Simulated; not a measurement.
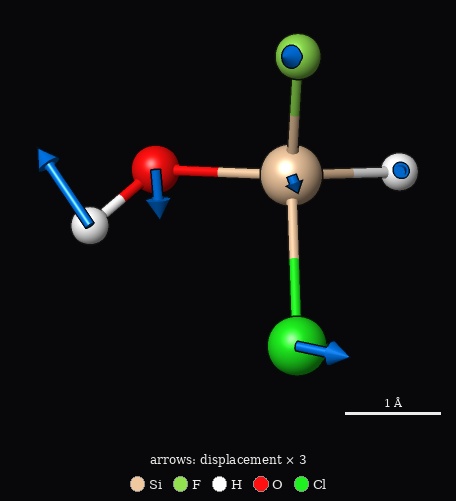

This is a relaxation of SiH₂OClF. The starting structure is drawn; blue arrows show the displacements, 3 times their true length. The two geometries are superimposed by the best rigid fit.

A ball-and-stick model, seen at a tilt.

The run prepares the start of a later molecular dynamics calculation, from a guessed geometry.

Computed with an electronic-structure code, RKS PBE/6-31G.

Input file:
```yaml
crystal:
  periodic: [false, false, false]
  atoms:
    - { symbol: Si, position_ang: [0.0, 0.0, 0.0] }
    - { symbol: F, position_ang: [0.0, 0.0, 1.59] }
    - { symbol: H, position_ang: [1.3768, 0.0, -0.4862] }
    - { symbol: O, position_ang: [-0.7913, 1.3709, -0.5594] }
    - { symbol: H, position_ang: [-1.7491, 1.1401, -0.7818] }
    - { symbol: Cl, position_ang: [-1.0032, -1.7381, -0.7093] }
basis:
  gaussian: { orbitals: "6-31G" }
hamiltonian:
  xc: pbe
relax:
  f_tol: 0.02
  max_steps: 40
output:
  orbitals: {}
```

Run as
```bash
dft run input.yaml --threads 1 --pin off --max-ram 2048MiB --backend cpu --events-out ev --progress --plain --runs-dir out
```

### Which element moves most?

Hydrogen: up to 0.35 Å, against 0.22 Å for chlorine.

### Describe the change and its energy.

The largest move after the best rigid fit is that of H5, 0.35 Å. Largest moves by element: H 0.35 Å, Cl 0.22 Å, O 0.19 Å, F 0.11 Å, Si 0.07 Å. Among the contacts that change: Si1–F2 1.590 → 1.702 Å, Si1–Cl6 2.128 → 2.177 Å, Si1–H3 1.460 → 1.492 Å, O4–H5 1.010 → 0.981 Å. Bond angles that change, for instance: Si1–O4–H5 109.5° → 124.4°, F2–Si1–Cl6 109.5° → 105.5°, H3–Si1–O4 109.5° → 106.9°. Among other motions, groups turn about Si1–O4 by about 35°. The energy falls by 9.04 kcal/mol in 6 accepted moves (7 points after the start). The largest force component goes from 4 to 0.01 eV/Å. The line search rejected the trial step at point 3 of the run, counted from 0.

Limits of the set-up: the basis has no polarisation functions, which atoms past neon need.

Cost: the PBE/6-31G relaxation behind this (6 atoms in its input) took 18 s on one thread of Arm Neoverse V1, with a peak memory of 0.14 GiB. The host was shared, and the program was a development build.
